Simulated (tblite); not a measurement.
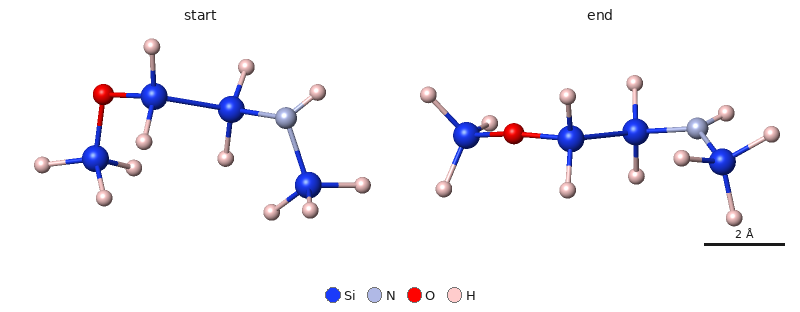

The structure of Si$_{4}$NH$_{11}$O before (left) and after (right) a relaxation, at one scale.

The picture is a ball-and-stick view, seen at a tilt.

Theory: GFN2-xTB geometry optimisation, gas phase (tblite 0.8.0). 

**Describe what moved and what it gained.**

After 285 geometry steps the energy has fallen by 35.5 kcal/mol. An H atom moves most after the best rigid fit: 2.13 Å. Largest moves by element: H 2.13 Å, Si 1.15 Å, O 1.10 Å, N 0.99 Å. Near-neighbour distances that change, for instance: Si–Si 2.747 → 3.212 Å, Si–Si 2.846 → 3.161 Å, O–Si 1.720 → 1.613 Å, Si–Si 2.204 → 2.292 Å. Among the angles between lasting bonds that change: Si–O–Si 106.5° → 164.5°, Si–N–Si 105.3° → 131.2°, Si–Si–H 106.8° → 114.5°. The run took 4.3 s on 1 thread of Arm Neoverse N1, on a shared host.
